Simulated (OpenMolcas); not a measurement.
# Al2H4 (SMILES [AlH2][AlH2]) at MP2/pcseg-2

Aim: the energy difference between two shapes of Al2H4 at MP2/pcseg-2, from 2 runs. 

The results are computed with OpenMolcas 26.06.

13 further runs of the same task are left out: 7 that didn't finish, 6 set aside as unsound or not needed.

## (1) The system as given

The species is Al2H4 (6 atoms), meant as a singlet with charge 0. SMILES: `[AlH2][AlH2]`. Geometry: a GFN2-xTB relaxation, a rough one for these elements and not checked as a minimum.

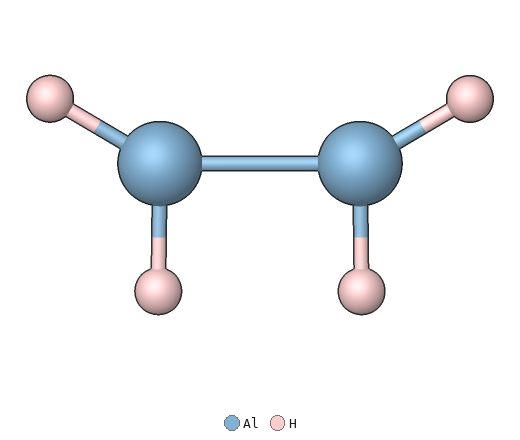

The structure, seen from a chosen angle (aluminium light blue, hydrogen pink).

## (2) A single-point energy at MP2/pcseg-2

The input, calc.inp:

```
* Al2H4 MP2

&gateway
 baslib
 $CurrDir
 coord
 6
 angstrom
 Al      -0.854090      -0.947540       0.010480
 Al       0.449880       1.168890       0.243310
 H       -2.195980      -1.768100       0.274600
 H        0.366300      -1.639050      -0.764220
 H        1.691610       0.512150      -0.527710
 H        0.542270       2.673660       0.763540
 basis
 pcseg-2
 group
 NoSym

&seward

&scf
 prorbitals
 1 1

&mbpt2
 frozen
 10
```

The basis set pcseg-2 is read from a file made from the Basis Set Exchange's data (not shown).

The run is started by

```sh
export MOLCAS_MEM=1860
pymolcas calc.inp > calc.log
```

What it wrote:

```text
--- Start Module: gateway ---
[...]
--- Stop Module: gateway /rc=_RC_ALL_IS_WELL_ ---
[...]
      Basis functions          124
[...]
--- Start Module: scf ---
[...]
       Convergence after   9 Iterations
[...]
::    Total SCF energy                               -486.1047555015
[...]
      Total spin, S                                     0.0000000000
[...]
      Total electronic charge=   30.000000
      Total            charge=   -0.000000
[...]
      Dipole Moment (debye):
      Origin of the operator (angstrom)=   -0.1810    0.0991    0.1137
                   X= -1.1729E+00               Y=  6.4279E-01               Z=  7.3664E-01           Total=  1.5269E+00
      Quadrupole Moment (debye*angstrom):
[...]
--- Stop Module: scf /rc=_RC_ALL_IS_WELL_ ---
[...]
--- Start Module: mbpt2 ---
[...]
WARNING!
Default frozen orbitals as non valence orbitals is overwritten by user input.
Default values:   4
[...]
       Reference weight ( Cref**2 )         =        0.92986
::    Total MBPT2 energy                             -486.2627608719
[...]
      Total MBPT2 calculations                           0.67      0.75
--- Stop Module: mbpt2 /rc=_RC_ALL_IS_WELL_ ---
[...]
```

It took 16 s on 1 thread of Intel Xeon Platinum 8375C at 2.90GHz (Ice Lake), shared host; peak memory 0.82 GiB.

## (3) The distorted shape

The input, calc.input:

```
&gateway
 baslib = $CurrDir
 coord
 6
 angstrom
 Al      -0.870394      -0.981008       0.090399
 Al       0.256554       1.134751       0.374703
 H       -2.142370      -1.781508       0.398999
 H        0.561288      -1.688404      -0.879201
 H        1.724005       0.504504      -0.358528
 H        0.461096       2.766941       0.621488
 basis = pcseg-2
 group = NoSym

&seward

&scf
 prorbitals = 1 1

&mbpt2
 frozen = 10
```

The basis set pcseg-2 is read from a file made from the Basis Set Exchange's data (not shown).

The run is started by

```sh
export MOLCAS_MEM=1860
pymolcas calc.input > calc.log
```

What it wrote:

```text
--- Start Module: gateway ---
[...]
--- Stop Module: gateway /rc=_RC_ALL_IS_WELL_ ---
[...]
      Basis functions          124
[...]
--- Start Module: scf ---
[...]
       Convergence after  10 Iterations
[...]
::    Total SCF energy                               -486.0754567561
[...]
      Total spin, S                                     0.0000000000
[...]
      Total electronic charge=   30.000000
      Total            charge=   -0.000000
[...]
      Dipole Moment (debye):
      Origin of the operator (angstrom)=   -0.2751    0.0681    0.2126
                   X= -2.5397E+00               Y=  3.2491E-01               Z=  1.4977E+00           Total=  2.9663E+00
      Quadrupole Moment (debye*angstrom):
[...]
--- Stop Module: scf /rc=_RC_ALL_IS_WELL_ ---
[...]
--- Start Module: mbpt2 ---
[...]
WARNING!
Default frozen orbitals as non valence orbitals is overwritten by user input.
Default values:   4
[...]
       Reference weight ( Cref**2 )         =        0.92656
::    Total MBPT2 energy                             -486.2342659426
[...]
      Total MBPT2 calculations                           0.69      0.75
--- Stop Module: mbpt2 /rc=_RC_ALL_IS_WELL_ ---
[...]
```

Run time: 17 s. Hardware: 1 thread of Intel Xeon Platinum 8375C at 2.90GHz (Ice Lake), shared host; peak memory 0.82 GiB.

## (4) Results

At MP2/pcseg-2, 10 core orbitals frozen:

```
                                                     quantity          value
                                    first shape: total energy  -486.26276 Eh
              first shape: dipole moment (mean-field density)         1.53 D
             first shape: HOMO energy (Hartree–Fock orbitals)       -9.00 eV
             first shape: LUMO energy (Hartree–Fock orbitals)       -0.32 eV
           first shape: HOMO–LUMO gap (Hartree–Fock orbitals)        8.67 eV
    first shape: correlation energy (10 core orbitals frozen)     -158.0 mEh
                                distorted shape: total energy  -486.23427 Eh
          distorted shape: dipole moment (mean-field density)         2.97 D
         distorted shape: HOMO energy (Hartree–Fock orbitals)       -9.38 eV
         distorted shape: LUMO energy (Hartree–Fock orbitals)       -0.53 eV
       distorted shape: HOMO–LUMO gap (Hartree–Fock orbitals)        8.86 eV
distorted shape: correlation energy (10 core orbitals frozen)     -158.8 mEh
                       energy change with the atoms displaced       0.775 eV
```

What this shows: With the atoms displaced the energy rises by 0.78 eV (74.8 kJ/mol). The first shape isn't relaxed at this level, so the change isn't measured from a minimum. Mulliken charges (first shape) of the mean-field density run from -0.31 on H4 to +0.61 on Al1.
